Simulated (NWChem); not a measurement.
**C₂HF₂Ge: energy and gradient calculation**

The run: energy and gradient calculation of C₂HF₂Ge, multiplicity 2, SMILES C#[C][Ge]([F])[F]. Method and program: HF/6-31G*, UHF (NWChem 7.3.0).

The geometry comes from this level: PBE0-D4/def2-TZVP.

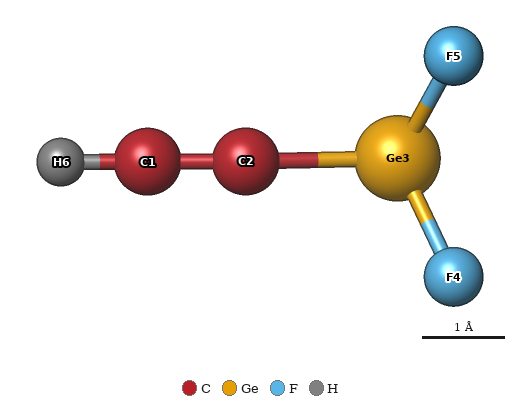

Figure 1. The input geometry (ball-and-stick view, seen on its broad side; atoms are numbered from 1 in the order of the input). Sticks mark near contacts.

Results in brief:

- outcome: converged
- total energy: −2350.247527 hartree
- basis functions: 90
- largest force: 1.374 eV/Å
- ⟨S²⟩: 0.762
- dipole moment: 3.54 D
- hardware: 1 thread of AMD EPYC (Zen 5), 32 GiB of memory available, shared host
- wall time: 75 s
- peak memory: 0.1 GiB

Input file:
```python
from ase import Atoms
from ase.calculators.nwchem import NWChem

system = Atoms(['C', 'C', 'Ge', 'F', 'F', 'H'], positions=[
    [-0.190100, 0.518400, 1.692900],
    [-0.131400, 0.204200, 0.530300],
    [-0.289600, -0.139700, -1.323100],
    [-0.276600, -1.850600, -1.565100],
    [1.142900, 0.424100, -2.108200],
    [-0.213200, 0.779700, 2.727000],
])

calc = NWChem(
    label='nw',
    theory='scf',
    memory='2200 mb',
    basis='6-31G*',
    basispar='spherical bse',
    scf={'nopen': '1', 'uhf': None, 'thresh': '1e-08', 'maxiter': '80'},
)
system.calc = calc

forces = system.get_forces()
e = system.get_potential_energy()
print(f"E = {e:.6f} eV")
print("forces (eV/A):")
for s, f in zip(system.symbols, forces):
    print(f"{s:2s} {f[0]:10.5f} {f[1]:10.5f} {f[2]:10.5f}")
```

File nw.nwi:
```
title "nw"

permanent_dir nw

scratch_dir nw

start nw

geometry units angstrom nocenter noautosym noautoz
  C  -1.9009999999999999e-01 5.1839999999999997e-01 1.6929000000000001e+00
  C  -1.3139999999999999e-01 2.0419999999999999e-01 5.3029999999999999e-01
  Ge -2.8960000000000002e-01 -1.3969999999999999e-01 -1.3230999999999999e+00
  F  -2.7660000000000001e-01 -1.8506000000000000e+00 -1.5650999999999999e+00
  F  1.1429000000000000e+00 4.2409999999999998e-01 -2.1082000000000001e+00
  H  -2.1320000000000000e-01 7.7969999999999995e-01 2.7269999999999999e+00
end

memory 2200 mb

basis spherical bse noprint
   * library 6-31G*
end

scf
  nopen 1
  uhf
  thresh 1e-08
  maxiter 80
end

task scf gradient
```

Launch command:
```bash
export ASE_NWCHEM_COMMAND="nwchem PREFIX.nwi > PREFIX.nwo"
python run.py
```

What the program printed:
```
E = -63953.492718 eV
forces (eV/A):
C     0.10578   -0.29902   -0.97594
C    -0.16825    0.41482    1.29892
Ge    0.54657   -0.40243   -0.27141
F    -0.00864    0.56698    0.05698
F    -0.48429   -0.19191    0.23922
H     0.00884   -0.08850   -0.34777
```

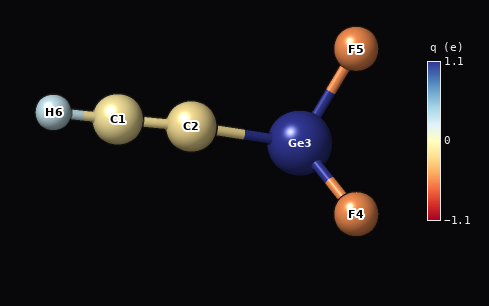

Figure 2. Mulliken charges, as the colour of each atom (ball-and-stick view, seen at a tilt; atoms are numbered from 1 in the order of the input; Mulliken charges depend strongly on the basis). By element: C −0.18 to −0.14, Ge +1.09, F −0.54 and H +0.31 e.
